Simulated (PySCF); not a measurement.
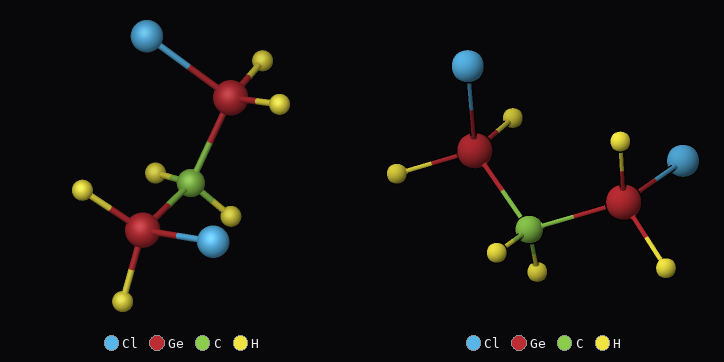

Figure made from data computed with PySCF.

The same structure drawn twice, from different directions.

Description:

It has 11 atoms: 1 carbon, 6 hydrogen, 2 chlorine and 2 germanium (CH6Cl2Ge2). As SMILES it reads `[Cl][GeH2][CH2][GeH2][Cl]`. Coordination: 2 Ge tetrahedral; 1 C tetrahedral.

The PBE0-D3(BJ)/def2-SVP geometry optimisation behind this (11 atoms in its input) needed 1.9 min of wall time on one thread of Arm Neoverse V2, with a peak memory of 0.65 GiB. The host was shared with other jobs.
